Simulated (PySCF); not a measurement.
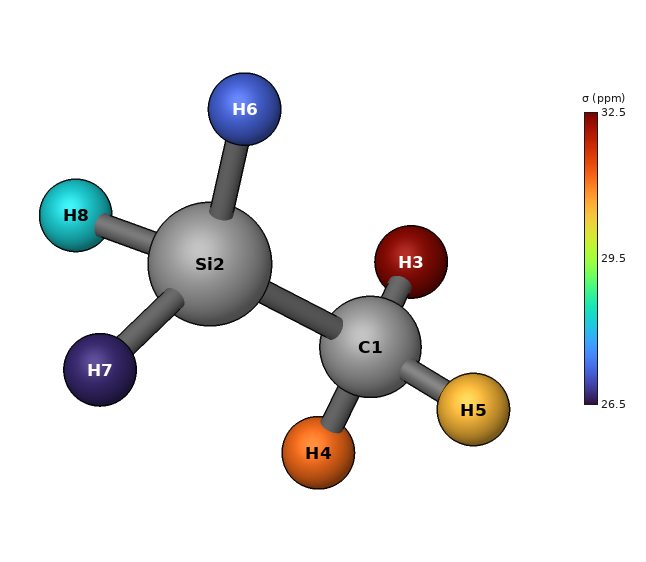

Atoms are coloured by their isotropic NMR shieldings (H only, the others grey). Geometry: a frame of a GFN2-xTB molecular-dynamics simulation, not a minimum. Level of theory: GIAO PBE0/pcSseg-1 NMR shielding, non-relativistic, gas phase (PySCF 2.14.0).

List the isotropic NMR shieldings of the H atoms.

```json
{"atom": "H3", "σ (ppm)": "32.36"}
{"atom": "H4", "σ (ppm)": "31.16"}
{"atom": "H5", "σ (ppm)": "30.52"}
{"atom": "H6", "σ (ppm)": "27.19"}
{"atom": "H7", "σ (ppm)": "26.70"}
{"atom": "H8", "σ (ppm)": "28.22"}
```

Timing: the PBE0/pcSseg-1 NMR shielding run behind this (8 atoms in its input) took 5.4 s of wall time on one thread (processor not recorded).
